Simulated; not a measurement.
# SrIr2: one candidate of a structure search, part 2 of 2

Aim: relax a trial structure of SrIr2 and see where it ends.

DFT PBE, scalar-relativistic, plane waves, PAW.

## 4. Coarse relaxation, continued

The end of the coarse run is made exact in the group found at a tolerance of 0.06 Å and reduced to its primitive cell.

input.yaml reads:

```yaml
crystal:
  lattice:
    - [3.3951556251, 0.0, 0.0]
    - [-1.6975778125, 2.9402910211, 0.0]
    - [0.0, 0.0, 6.6114567175]
  atoms:
    - { symbol: Sr, position: [0.0, 0.0, 0.0] }
    - { symbol: Ir, position: [0.6666666667, 0.3333333333, 0.6209082997] }
    - { symbol: Ir, position: [0.3333333333, 0.6666666667, 0.3790917003] }
basis:
  ecutwfc: 420
kpoints:
  mp_grid: { grid: [6, 6, 4] }
hamiltonian:
  xc: pbe
scf:
  occupations: { method: gaussian, width: 0.1 }
  lower_state_search: "off"
output:
  forces: true
  stress: true
  eigenvalues: true
relax:
  adjacent_minimum: "off"
  f_tol: 0.04
  max_steps: 70
  cell: { stress_tol: 0.4 }
```

Command:

```sh
$ dft run input.yaml --threads 1 --pin off --max-ram 2048MiB --backend cpu --events-out ev --progress --plain --runs-dir out
```

What it wrote, shortened:

```text
[...]
relax step  17: F+E_penalty+E_count = -27415.21222115 eV  Δ(F+E_penalty+E_count) = -4.329e-4 eV  max|allowed force component| = 2.677e-4 eV/Å  Δτ_max = 0.0000 Å  P = -0.061 GPa  Ω = 72.601 Å³  stress off target by 7.94e-2 GPa  SCF on the basis re-selected at this cell (its energy is not [...]
SCF converged after 7 iterations
Free energy (F): -27415.212221 eV
[...]
E sigma→0 (E₀):  -27415.194977 eV
Entropy (-TS):   -0.034488 eV (-11.496 meV/atom)
Fermi energy:    12.923174 eV
[...]
--- Forces (eV/Å), atoms counted from 1 ---
  atom   1  Sr     0.00000000     0.00000000     0.00000000
  atom   2  Ir    -0.00000000    -0.00000000    -0.00026765
  atom   3  Ir     0.00000000     0.00000000     0.00026765
[...]
--- Stress (GPa, compression-positive) ---
       -0.052403       0.000000       0.000000
        0.000000      -0.052403       0.000000
        0.000000       0.000000      -0.079413
  P = ⅓ Tr σ = -0.0614 GPa (-0.614 kbar)
--- Band table (eV; the first three rows and the last of 24) ---
[... band rows left out ...]
[...]
--- Relaxed structure (15 steps of the walk, 15 accepted, 2 SCFs on fresh bases) ---
  F+E_penalty+E_count = -27415.21222115 eV   max|allowed force component| = 2.677e-4 eV/Å   (the final SCF, on the basis selected at the relaxed cell)
  cell:  # Å, volume = 72.6015 Å³
    - [4.236271174967019, -3.6019143173886385e-11, -1.491759794114784e-17]
    - [-2.1181355874523162, 3.668718454859201, 9.945065294131096e-18]
    - [-2.9049346777599017e-17, 5.5905493942725005e-18, 4.671403869583972]
  atoms:
    - { symbol: Sr, position: [2.8991482939601175e-34, -1.4874262050460507e-34, 1.749209541456657e-19] }
    - { symbol: Ir, position: [0.6666666666666666, 0.3333333333333332, 0.5000067877512919] }
    - { symbol: Ir, position: [0.3333333333333333, 0.6666666666666664, 0.49999321224870785] }
```

Wall time 43 s (1 thread of Arm Neoverse V2, shared host); peak memory 0.35 GiB.

## 5. Final relaxation

The end of the coarse run is made exact in the group found at a tolerance of 0.06 Å and reduced to its primitive cell.

input.yaml reads:

```yaml
crystal:
  lattice:
    - [4.236271175, 0.0, 0.0]
    - [-2.1181355875, 3.6687184548, 0.0]
    - [0.0, 0.0, 4.6714038696]
  atoms:
    - { symbol: Sr, position: [0.0, 0.0, 0.0] }
    - { symbol: Ir, position: [0.6666666667, 0.3333333333, 0.5] }
    - { symbol: Ir, position: [0.3333333333, 0.6666666667, 0.5] }
basis:
  ecutwfc: 420
kpoints:
  mp_grid: { grid: [12, 12, 10] }
hamiltonian:
  xc: pbe
scf:
  occupations: { method: gaussian, width: 0.1 }
output:
  forces: true
  stress: true
  eigenvalues: true
  write_density: true
  write_potential: true
  elf: true
  volumetric_format: npy
relax:
  adjacent_minimum: "off"
  f_tol: 0.01
  max_steps: 80
  cell: { stress_tol: 0.05 }
```

Command:

```sh
$ dft run input.yaml --threads 1 --pin off --max-ram 2048MiB --backend cpu --events-out ev --progress --plain --runs-dir out
```

What it wrote, shortened:

```text
Warning: RAYON_NUM_THREADS=1 ignored (pool sized by the plan → 1); use --threads N
[...]
[... 4 set-up lines as earlier in the session ...]
[...]
Crystal: 3 atoms, lattice volume = 72.601 Å³
Basis set: ecut = 420 eV, 1413 PW (Γ), exchange–correlation on 60×60×64 points (8 copies of the dense FFT grid, shifted against one another)
Bands: 27, of which v1, the nominal top of the filled ones, is band 22 counted from 1 (21 counted from 0)
Symmetry: 24 space group operations
Space group: P6/mmm (ITA 191), of the structure as read, at distance tolerance 4.2e-5 Å
k-points: 114 of 1440
[...]
SCF iter   1: F=—  HF=-27415.253898 eV  |F-HF|=—  |Δ(HF+E_count)|=         —  Δρ=6.81e-3  dr2=2.52e-2  ethr=1.77e-3  ⟨swp⟩=6.3  Hψ=14281  notcnv=0
[...]
  atom   3  Ir    -0.00000000    -0.00000000    -0.00000000
[...]
--- Stress (GPa, compression-positive) ---
       -0.017572       0.000000      -0.000000
        0.000000      -0.017572      -0.000000
       -0.000000      -0.000000      -0.024371
  P = ⅓ Tr σ = -0.0198 GPa (-0.198 kbar)
--- Band table (eV; the first three rows and the last of 114) ---
[... band rows left out ...]
[...]
--- Relaxed structure (3 steps of the walk, 3 accepted, 1 SCFs on fresh bases) ---
  F+E_penalty+E_count = -27415.25195656 eV   max|allowed force component| = 9.869e-17 eV/Å   (the final SCF, on the basis selected at the relaxed cell)
  cell:  # Å, volume = 72.6175 Å³
    - [4.230835461046476, 6.926546241509242e-35, 3.5855062897224315e-34]
    - [-2.115417730523238, 3.664010988498295, 1.0240099739523145e-19]
    - [3.953795039205376e-34, 1.3038787832099109e-19, 4.684444495732512]
  atoms:
    - { symbol: Sr, position: [8.61149863536791e-35, -5.8328873877201835e-36, 0.0] }
    - { symbol: Ir, position: [0.6666666666666667, 0.33333333333333337, 0.5] }
    - { symbol: Ir, position: [0.33333333333333337, 0.6666666666666667, 0.5] }
```

Run time: 52 s. Hardware: 1 thread of Arm Neoverse V2, shared host; peak memory 0.46 GiB.

Step by step:

```csv
step,energy from step 1 (eV/cell),largest force component (eV/Å),pressure (GPa),volume (Å³)
1,0.0000,0.0000,-0.22,72.60
2,-0.0003,0.0000,0.21,72.50
3,-0.0003,0.0000,-0.02,72.62
4,-0.0003,0.0000,-0.02,72.62
```

Step 1 is the start. Step 4 repeats the geometry before it on a plane-wave basis chosen anew for that cell, so its energy need not be comparable with the rows above.

|  | before | after | change |
| --- | --- | --- | --- |
| a (Å) | 4.236 | 4.231 | -0.1 % |
| b (Å) | 4.236 | 4.231 | -0.1 % |
| c (Å) | 4.671 | 4.684 | +0.3 % |
| volume (Å³/atom) | 24.20 | 24.21 | 0.0 % |
| shortest distance (Å) | 2.446 | 2.443 | -0.1 % |
| space group (0.01 Å) | P6/mmm | P6/mmm | same |

Forces and stress were held to the start's 24 operations: a distortion of lower symmetry was not tested.

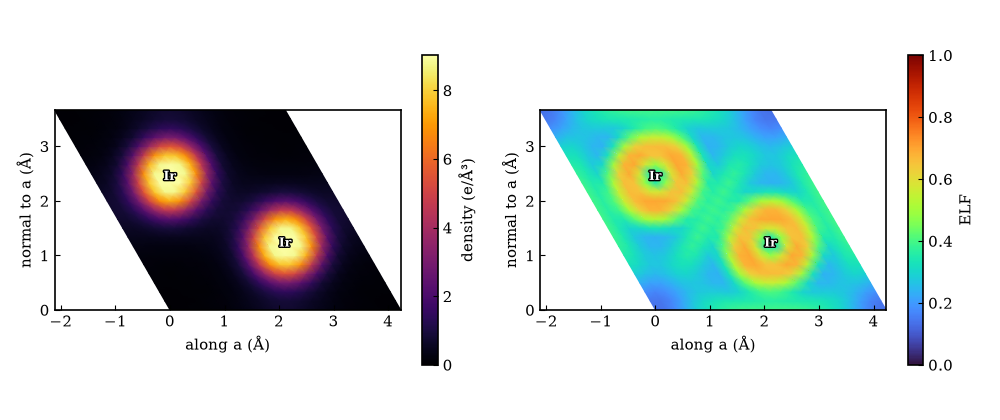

Density (left) and ELF (right) in a lattice plane of the grid's cell (edges 4.23 and 4.23 Å, at 0.500 of the third edge), which holds Ir. Only atoms in the plane are labelled. Both are smooth fields of the valence electrons: close to the nuclei they are not physical.

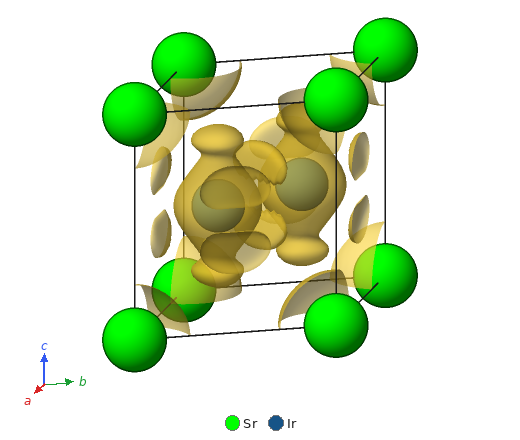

Surface of ELF = 0.40, drawn in one cell.

Outside the cores ELF peaks at 0.46 beside Ir, off the lines to its neighbours, 1.4 Å from Ir.

## 6. The same system, input altered

input.yaml reads:

```yaml
crystal:
  lattice:
    - [4.230835461, 0.0, 0.0]
    - [-2.1154177305, 3.6640109885, 0.0]
    - [0.0, 0.0, 4.6844444957]
  atoms:
    - { symbol: Sr, position: [0.0, 0.0, 0.0] }
    - { symbol: Ir, position: [0.6666666667, 0.3333333333, 0.5] }
    - { symbol: Ir, position: [0.3333333333, 0.6666666667, 0.5] }
basis:
  ecutwfc: 420
kpoints:
  mp_grid: { grid: [12, 12, 10] }
hamiltonian:
  xc: pbe
scf:
  occupations: { method: methfessel_paxton, width: 2.0 }
  max_iter: 50
output:
  forces: true
  eigenvalues: true
  stress: true
```

Command:

```sh
$ dft run input.yaml --threads 1 --pin off --max-ram 2048MiB --backend cpu --events-out ev --progress --plain --runs-dir out
```

What it wrote, shortened:

```text
Warning: RAYON_NUM_THREADS=1 ignored (pool sized by the plan → 1); use --threads N
band count auto-derived: 36 (N_el = 44.0; filled up to band 22; 27 by the electrons, moments and atoms)
[...]
[... 4 set-up lines as earlier in the session ...]
[...]
Crystal: 3 atoms, lattice volume = 72.617 Å³
Basis set: ecut = 420 eV, 1413 PW (Γ), exchange–correlation on 60×60×64 points (8 copies of the dense FFT grid, shifted against one another)
Bands: 36, of which v1, the nominal top of the filled ones, is band 22 counted from 1 (21 counted from 0)
[... 2 set-up lines as earlier in the session ...]
k-points: 114 of 1440
[...]
SCF converged after 7 iterations
Stability not checked: this state was not tested for a lower state beside it, because cold or Methfessel-Paxton smearing, or corrected tetrahedra, fill the levels in a way that the test cannot read (fill_not_monotonic; see scf.lower_state_search)
Free energy (F): -27415.298716 eV
[...]
E sigma→0 (E₀):  -27415.354045 eV
Entropy (-TS):   0.221318 eV (73.773 meV/atom)
Fermi energy:    12.942152 eV
[...]
--- Forces (eV/Å), atoms counted from 1 ---
  atom   1  Sr    -0.00000000     0.00000000     0.00000000
  atom   2  Ir     0.00000000     0.00000000     0.00000000
  atom   3  Ir     0.00000000    -0.00000000    -0.00000000
[...]
--- Stress (GPa, compression-positive) ---
       -0.165913      -0.000000      -0.000000
        0.000000      -0.165913       0.000000
       -0.000000       0.000000      -0.385524
  P = ⅓ Tr σ = -0.2391 GPa (-2.391 kbar)
--- Band table (eV; the first three rows and the last of 114) ---
[...]
```

Run time: 13 s. Hardware: 1 thread of Arm Neoverse V2, shared host; peak memory 0.47 GiB.

## 7. A look at that input

This run ends as converged. Convergence says nothing about whether the input makes sense.

Look at the input: scf.occupations.method is methfessel_paxton; scf.occupations.width is 2.0. The width is far wider than usual, so occupations near the Fermi level are blurred and the entropy term grows.

To undo it: set scf.occupations.method to gaussian and scf.occupations.width to 0.1.

```csv
run,ending,energy change,pressure (GPa),gap (eV),force (eV/Å),cycles,time
step 5,converged,0,0.0,0.00,0.00,-,52 s
altered,converged,-37.4 meV/atom (σ→0),-0.2,0.00,0.00,7,13 s
```

Changing the smearing moves the energy by -37.4 meV/atom (σ→0 values).

## 8. Summary of results

This closing draws on all 2 parts. Changes of volume or cell count from the first structure of part 1.

| quantity | value |
| --- | --- |
| symmetry at the end (tolerance 0.05 Å) | space group P6/mmm (No. 191) |
| conventional cell | a = 4.231 Å, b = 4.231 Å, c = 4.684 Å, α = 90.00°, β = 90.00°, γ = 120.00° |
| volume | 24.21 Å³/atom |
| energy over the elements | -0.13 eV/atom |
| gap on the mesh | none (metal) |

In words: The symmetry goes from space group P-3m1 (No. 164) to space group P6/mmm (No. 191), and the volume per atom shrinks by 14.4 % from the first guess. It lies below the elements, which doesn't yet make it stable: competing phases were not computed in this session. No finished test with a distortion of lower symmetry is shown, so the end may be a saddle point. Spin-orbit coupling is left out for Ir.
